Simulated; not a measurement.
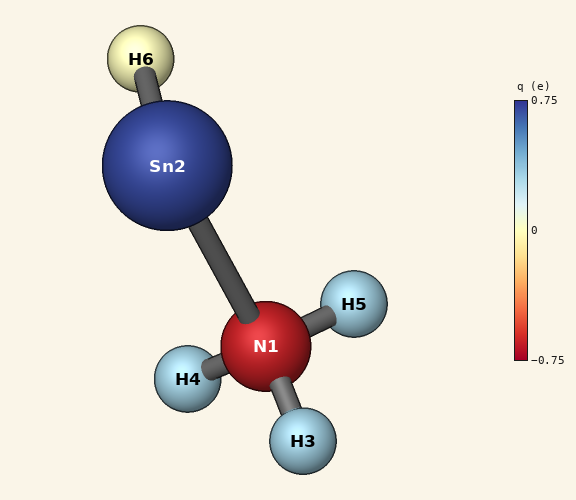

Atoms are coloured by their Mulliken charges. The species has charge +1 and is a spin singlet. Computed geometry: PBE0-D4/def2-TZVP optimisation. No frequency run is at hand to confirm it as a minimum. Level of theory: RKS PBE0-D4/def2-TZVP, core potentials on Sn.

Which atom carries the highest charge (most positive or least negative)?

Sn2 (0.70 e).

And the lowest?

N1 (−0.64 e).

List the Mulliken charges.

```json
{"atom": "N1", "value (e)": "−0.64"}
{"atom": "Sn2", "value (e)": "0.70"}
{"atom": "H3", "value (e)": "0.32"}
{"atom": "H4", "value (e)": "0.32"}
{"atom": "H5", "value (e)": "0.32"}
{"atom": "H6", "value (e)": "−0.01"}
```

Mulliken values depend strongly on the basis set and can even reverse the polarity of a bond.

The PBE0-D4/def2-TZVP run behind this (6 atoms in its input) took 8 s of wall time on 2 threads of Arm Neoverse V2. The host was shared, and the program was a development build.
